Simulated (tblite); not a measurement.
**Saddle-point search, with input and output: C₆H₁₂O₂**

System: C₆H₁₂O₂.
Method: GFN2-xTB saddle search (eigenvector following) and harmonic vibrations, gas phase (tblite 0.8.0).

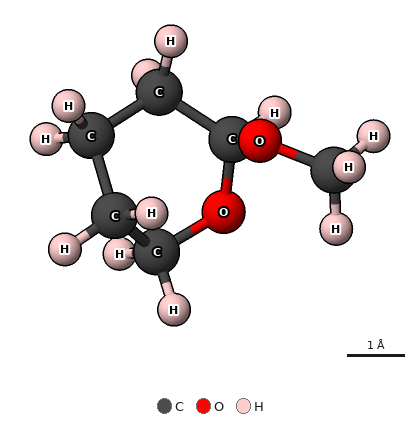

**Figure 1.** The structure as given in the input (ball-and-stick view, seen at a tilt). Bond lengths as drawn: C–C 1.52 to 1.54 Å, C–H 1.09 to 1.11 Å and C–O 1.40 to 1.43 Å.

**Key numbers**

```tsv
quantity	value
outcome	converged
total energy	−737.5171 eV
point group	C1
hardware	1 CPU thread, shared host
wall time	3.1 s
peak memory	0.2 GiB
```

**Input**
```
{"job": {"xc": "GFN2-xTB", "basis": "xTB", "kind": "saddle"}, "charge": 0, "multiplicity": 1}
C      2.541414    -0.782533     0.112656
O      1.398438    -0.125527     0.607935
C      0.709926     0.625145    -0.364852
C     -0.322793     1.497986     0.356474
C     -1.557499     0.697148     0.806048
C     -1.433047    -0.762117     0.378035
C     -1.066531    -0.809896    -1.097352
O      0.175530    -0.171644    -1.381909
H      2.278371    -1.497010    -0.673261
H      3.257404    -0.057016    -0.292935
H      2.985541    -1.305571     0.956871
H      1.437983     1.269596    -0.891904
H     -0.613099     2.297734    -0.325092
H      0.186783     1.946164     1.209029
H     -2.455476     1.122401     0.350899
H     -1.674506     0.752083     1.888290
H     -2.373498    -1.290662     0.537742
H     -0.653832    -1.253913     0.960867
H     -1.847842    -0.309608    -1.688505
H     -0.973268    -1.842759    -1.449036
```

The first line tells a small driver script what to run in tblite; the rest is the geometry in Å.

Run as:
```bash
OMP_NUM_THREADS=1 python <driver script> task.json out
```

**Output**
```
step      E/eV     max force
  0    -737.51679   0.0266
  1    -737.51713   0.0669
  2    -737.51747   0.0161
  3    -737.51751   0.0310
  4    -737.51701   0.0342
  5    -737.51707   0.0216
  6    -737.51710   0.0037
lowest wavenumbers (cm-1): -80.6 96.6 142.7 189.3 243.5 287.1
```

**Trajectory as extended XYZ (Å, eV, eV/Å), 5 of the 7 frames kept, from step=0 to step=6**
```
20
Properties=species:S:1:pos:R:3:forces:R:3 step=0 energy=-737.51679
C     2.5414   -0.7825    0.1127   -0.0020  -0.0030  -0.0020
O     1.3984   -0.1255    0.6079   -0.0080   0.0060  -0.0020
C     0.7099    0.6251   -0.3649   -0.0050   0.0050   0.0000
C    -0.3228    1.4980    0.3565    0.0110   0.0150  -0.0040
C    -1.5575    0.6971    0.8060   -0.0150   0.0010   0.0220
C    -1.4330   -0.7621    0.3780    0.0020  -0.0180   0.0070
C    -1.0665   -0.8099   -1.0974    0.0010   0.0030   0.0100
O     0.1755   -0.1716   -1.3819   -0.0060   0.0110  -0.0020
H     2.2784   -1.4970   -0.6733    0.0000   0.0040  -0.0020
H     3.2574   -0.0570   -0.2929    0.0030  -0.0120   0.0000
H     2.9855   -1.3056    0.9569   -0.0070  -0.0070   0.0010
H     1.4380    1.2696   -0.8919    0.0090   0.0040   0.0000
H    -0.6131    2.2977   -0.3251   -0.0170  -0.0100  -0.0140
H     0.1868    1.9462    1.2090   -0.0210  -0.0080  -0.0020
H    -2.4555    1.1224    0.3509    0.0210   0.0000   0.0130
H    -1.6745    0.7521    1.8883    0.0140   0.0050   0.0000
H    -2.3735   -1.2907    0.5377   -0.0120   0.0050  -0.0200
H    -0.6538   -1.2539    0.9609    0.0120   0.0140   0.0020
H    -1.8478   -0.3096   -1.6885    0.0200  -0.0070   0.0010
H    -0.9733   -1.8428   -1.4490    0.0000  -0.0080  -0.0080
20
Properties=species:S:1:pos:R:3:forces:R:3 step=2 energy=-737.51747
C     2.5301   -0.7904    0.1031   -0.0030   0.0020  -0.0010
O     1.3983   -0.1203    0.6064   -0.0060   0.0060   0.0010
C     0.7104    0.6364   -0.3619   -0.0020   0.0030   0.0000
C    -0.3241    1.5044    0.3627    0.0040   0.0040  -0.0040
C    -1.5601    0.7003    0.8031   -0.0020  -0.0010   0.0070
C    -1.4270   -0.7600    0.3811    0.0020  -0.0070   0.0010
C    -1.0524   -0.8156   -1.0923   -0.0010   0.0010   0.0100
O     0.1754   -0.1536   -1.3834    0.0110   0.0110  -0.0040
H     2.2544   -1.4978   -0.6844   -0.0060  -0.0040  -0.0070
H     3.2544   -0.0741   -0.3033    0.0050  -0.0010   0.0010
H     2.9701   -1.3229    0.9432    0.0000  -0.0110   0.0080
H     1.4386    1.2835   -0.8858    0.0030   0.0020   0.0000
H    -0.6139    2.3075   -0.3151   -0.0080  -0.0030  -0.0090
H     0.1809    1.9463    1.2207   -0.0060   0.0020  -0.0010
H    -2.4543    1.1221    0.3389    0.0010   0.0010   0.0050
H    -1.6861    0.7588    1.8839    0.0070   0.0010   0.0070
H    -2.3671   -1.2911    0.5348   -0.0030   0.0010  -0.0070
H    -0.6494   -1.2442    0.9721    0.0070   0.0020   0.0020
H    -1.8399   -0.3385   -1.6925   -0.0040   0.0030  -0.0060
H    -0.9383   -1.8508   -1.4314    0.0010  -0.0130  -0.0060
20
Properties=species:S:1:pos:R:3:forces:R:3 step=3 energy=-737.51751
C     2.5139   -0.8010    0.0899    0.0010  -0.0070   0.0020
O     1.3966   -0.1132    0.6036    0.0080  -0.0050  -0.0030
C     0.7100    0.6519   -0.3593    0.0020  -0.0030  -0.0010
C    -0.3253    1.5142    0.3710   -0.0020   0.0010   0.0000
C    -1.5642    0.7059    0.7963   -0.0020  -0.0010   0.0030
C    -1.4152   -0.7569    0.3873    0.0000   0.0000   0.0010
C    -1.0346   -0.8250   -1.0843    0.0050   0.0020  -0.0170
O     0.1735   -0.1287   -1.3865   -0.0270  -0.0140   0.0060
H     2.2218   -1.4858   -0.7128    0.0070   0.0130   0.0130
H     3.2571   -0.0944   -0.3003   -0.0070  -0.0120   0.0040
H     2.9384   -1.3620    0.9205   -0.0130   0.0110  -0.0150
H     1.4383    1.3019   -0.8793    0.0010   0.0010   0.0000
H    -0.6119    2.3248   -0.2994   -0.0030  -0.0040  -0.0010
H     0.1759    1.9455    1.2366   -0.0040   0.0000  -0.0050
H    -2.4534    1.1188    0.3143    0.0080  -0.0030   0.0070
H    -1.7080    0.7719    1.8749    0.0040  -0.0020  -0.0070
H    -2.3515   -1.2953    0.5400    0.0000   0.0010  -0.0010
H    -0.6364   -1.2278    0.9878   -0.0030   0.0030  -0.0040
H    -1.8342   -0.3809   -1.6954    0.0250  -0.0090   0.0140
H    -0.8907   -1.8640   -1.4050   -0.0020   0.0270   0.0040
20
Properties=species:S:1:pos:R:3:forces:R:3 step=4 energy=-737.51701
C     2.5083   -0.8054    0.0752   -0.0020  -0.0010   0.0000
O     1.3983   -0.1136    0.5985   -0.0030   0.0030  -0.0020
C     0.7087    0.6585   -0.3568    0.0010  -0.0010   0.0010
C    -0.3225    1.5173    0.3846   -0.0070   0.0110   0.0080
C    -1.5729    0.7132    0.7848   -0.0090   0.0100   0.0070
C    -1.4118   -0.7531    0.3938   -0.0010   0.0040   0.0020
C    -1.0245   -0.8348   -1.0757    0.0030   0.0010  -0.0130
O     0.1672   -0.1144   -1.3868   -0.0250  -0.0100   0.0050
H     2.2092   -1.4799   -0.7327   -0.0010   0.0000   0.0010
H     3.2563   -0.1022   -0.3103    0.0040   0.0030  -0.0010
H     2.9292   -1.3773    0.8993    0.0010  -0.0020   0.0020
H     1.4351    1.3110   -0.8761    0.0010  -0.0010   0.0000
H    -0.5965    2.3462   -0.2693    0.0030  -0.0170   0.0130
H     0.1786    1.9236    1.2631   -0.0120  -0.0090  -0.0200
H    -2.4498    1.1201    0.2742    0.0280  -0.0100   0.0170
H    -1.7459    0.7907    1.8591    0.0070  -0.0030  -0.0330
H    -2.3451   -1.2963    0.5473    0.0000   0.0010   0.0000
H    -0.6328   -1.2112    1.0041   -0.0070   0.0040  -0.0070
H    -1.8307   -0.4168   -1.6959    0.0210  -0.0100   0.0130
H    -0.8584   -1.8756   -1.3803   -0.0010   0.0270   0.0060
20
Properties=species:S:1:pos:R:3:forces:R:3 step=6 energy=-737.51710
C     2.5083   -0.8053    0.0715    0.0000  -0.0010   0.0000
O     1.3975   -0.1158    0.5962    0.0000   0.0000   0.0000
C     0.7079    0.6591   -0.3567    0.0000   0.0000   0.0000
C    -0.3213    1.5174    0.3878   -0.0010   0.0010   0.0010
C    -1.5743    0.7155    0.7822   -0.0010   0.0010   0.0010
C    -1.4132   -0.7515    0.3952    0.0000   0.0000   0.0000
C    -1.0228   -0.8377   -1.0732    0.0000   0.0000  -0.0010
O     0.1631   -0.1104   -1.3874   -0.0020  -0.0010   0.0010
H     2.2106   -1.4745   -0.7413    0.0010   0.0010   0.0010
H     3.2582   -0.1003   -0.3075   -0.0010  -0.0010   0.0000
H     2.9267   -1.3828    0.8931   -0.0010   0.0010  -0.0010
H     1.4343    1.3115   -0.8760    0.0000   0.0000   0.0000
H    -0.5925    2.3499   -0.2617    0.0000  -0.0020   0.0020
H     0.1797    1.9174    1.2684   -0.0020  -0.0010  -0.0020
H    -2.4471    1.1223    0.2667    0.0030  -0.0010   0.0020
H    -1.7526    0.7950    1.8546    0.0010   0.0000  -0.0030
H    -2.3471   -1.2939    0.5481    0.0000   0.0000   0.0000
H    -0.6360   -1.2083    1.0082   -0.0010   0.0000  -0.0010
H    -1.8301   -0.4291   -1.6967    0.0020  -0.0010   0.0010
H    -0.8493   -1.8785   -1.3714    0.0000   0.0020   0.0000
```

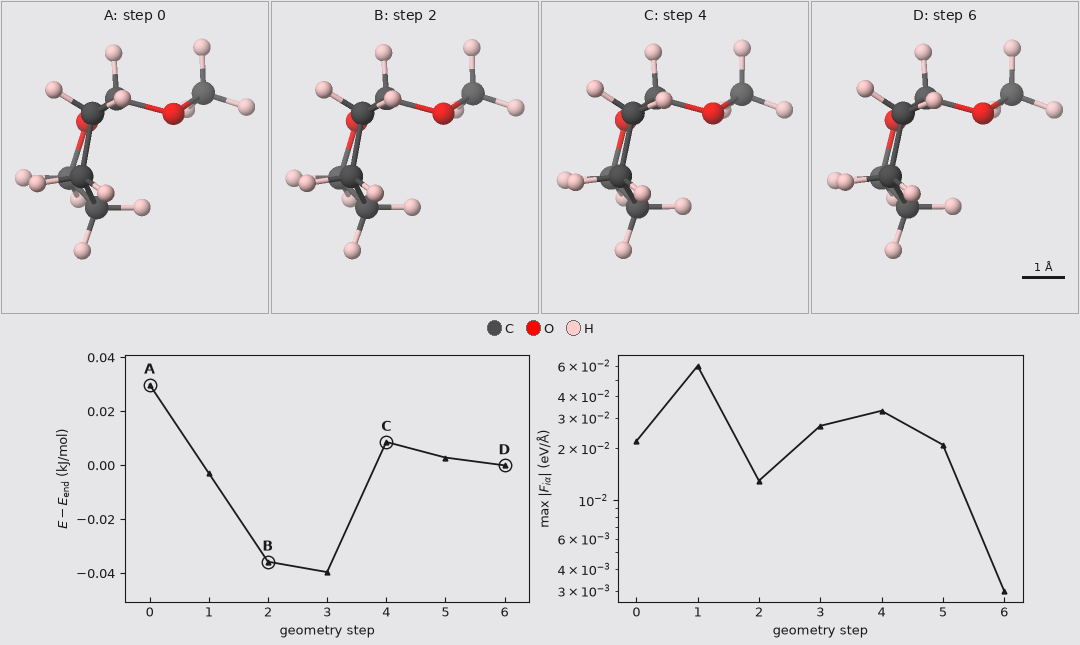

**Figure 2.** Frames of the saddle-point search (ball-and-stick view, seen at a tilt) above the curves, on which the letters mark them (steps are counted from 0).

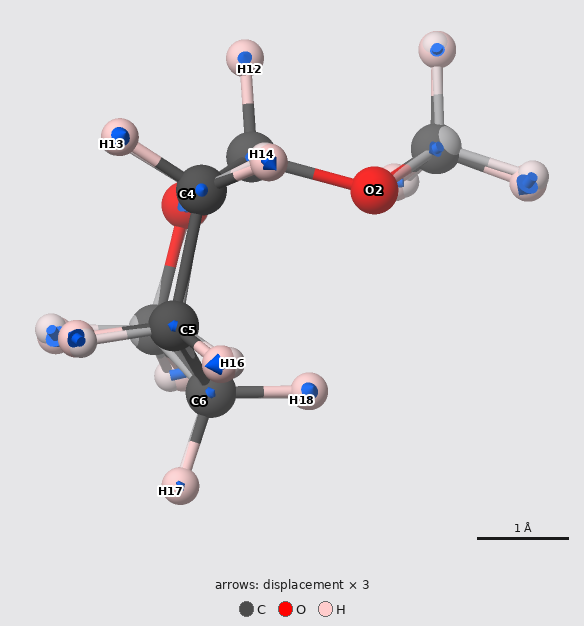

**Figure 3.** Start (faint) and end (solid) with the displacements as blue arrows, magnified 3 times (ball-and-stick view, seen at a tilt). The two geometries are laid on each other by the best rigid fit. H20 moves most after the best rigid fit: 0.15 Å. Largest moves by element: H 0.15 Å, O 0.06 Å, C 0.06 Å. The energy falls by 0.03 kJ/mol in 6 geometry steps. Largest force component: 0.022 eV/Å at the start, 0.003 eV/Å at the end. (Atoms are counted from 1 in the order of the input.)

Hardware used: one thread of AMD EPYC 7B13. The machine was shared with other jobs.
